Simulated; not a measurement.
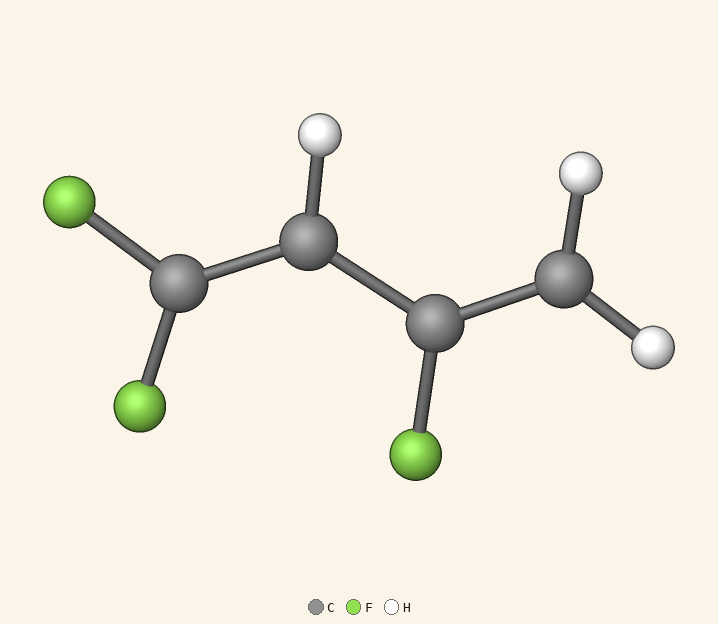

Starting geometry of the run.

The calculation was set up as follows.

```yaml
crystal:
  periodic: [false, false, false]
  atoms:
    - {symbol: C, position_ang: [-0.657969, -1.354356, -1.154065]}
    - {symbol: C, position_ang: [-0.288195, -0.695770, -0.062321]}
    - {symbol: F, position_ang: [-0.431224, -1.275242, 1.137416]}
    - {symbol: C, position_ang: [0.274806, 0.634015, -0.033577]}
    - {symbol: C, position_ang: [0.651694, 1.312174, 1.042388]}
    - {symbol: F, position_ang: [0.589713, 0.916171, 2.283223]}
    - {symbol: F, position_ang: [1.156538, 2.522161, 0.980541]}
    - {symbol: H, position_ang: [-1.071722, -2.350252, -1.083083]}
    - {symbol: H, position_ang: [-0.547201, -0.896714, -2.126297]}
    - {symbol: H, position_ang: [0.406557, 1.136714, -0.981325]}
basis:
  gaussian: {orbitals: "6-31G*"}
magnetization: {spin_polarized: true, initial_magnetization: 0}
hamiltonian: {xc: {name: revPBE}}
md: {timestep: 1 fs, n_steps: 20, ensemble: nve, temperature: 500, initial_velocities: maxwell_boltzmann, seed: 873}
```

Command:

```sh
dft run in.yaml --threads 4 --pin off --events-out ev --progress --plain --max-ram 10444MiB
```

Result (its end):

```
mean field -12341.57968620 eV, -453.5446880446 hartree, gradient 2.1e-5 eV, S^2 0.000000; 1 other end points of the search recorded, 0 dependent functions left out
the calculation of the forces begins
reference -12341.57970885 eV, -453.5446888772 hartree; 27, 27 occupied and 84, 84 virtual orbitals, 1164 factors
md step    20: t =    20.00 fs  T =   324.0 K  F+E_penalty+E_count = -12341.57968620 eV  E_kin = 0.335038 eV  conserved = -12341.24464790 eV  (38 SCF iters)
Total energy: -12341.57970885 eV, -453.5446888772 hartree
Atom 0 at    -0.670054    -1.309518    -1.232478 Å, force    -0.655285    -1.797200     0.756706 eV/Å
Atom 1 at    -0.343141    -0.753068    -0.046539 Å, force     0.833282     1.150351     0.075387 eV/Å
Atom 2 at    -0.439611    -1.456978     1.157611 Å, force     0.063914     0.931991    -1.378615 eV/Å
Atom 3 at     0.241441     0.628699    -0.037888 Å, force     0.236356    -0.059932     0.858690 eV/Å
Atom 4 at     0.689289     1.336577     1.043682 Å, force    -0.066418     1.195646    -0.247507 eV/Å
Atom 5 at     0.558200     0.996226     2.331525 Å, force     0.146611    -0.080030    -0.473719 eV/Å
Atom 6 at     1.239332     2.620283     0.967570 Å, force    -0.723951    -1.900512    -0.135403 eV/Å
Atom 7 at    -1.038569    -2.353223    -1.198798 Å, force     0.062090     0.343747    -0.136369 eV/Å
Atom 8 at    -0.620453    -0.863344    -2.220406 Å, force     0.178479     0.468578     0.068989 eV/Å
Atom 9 at     0.386528     1.094427    -1.035812 Å, force    -0.075078    -0.252639     0.611841 eV/Å
Dipole moment:    -0.018899     0.017573    -0.346316 e Å
```

The run converged.

Cost: the run behind this (10 atoms in its input) took 42 s (wall time) on 4 threads of Arm Neoverse V1. The host was shared, and the program was a development build.
